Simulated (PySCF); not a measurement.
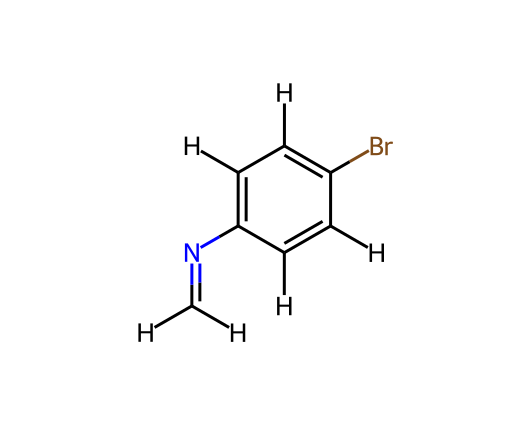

Figure drawn from computed geometries.

A structural formula.

### Write the SMILES.

C=Nc1ccc(Br)cc1

### Give the formula, hydrogens included.

C7H6BrN.

### An optimisation with PBE0-D3(BJ)/def2-SVP gave a structure of which point group?

C1. Other conformers may differ.

Time and hardware: the PBE0-D3(BJ)/def2-SVP geometry optimisation behind this took 89 s of wall time on one thread of Intel Xeon 6975P-C. Shared host.
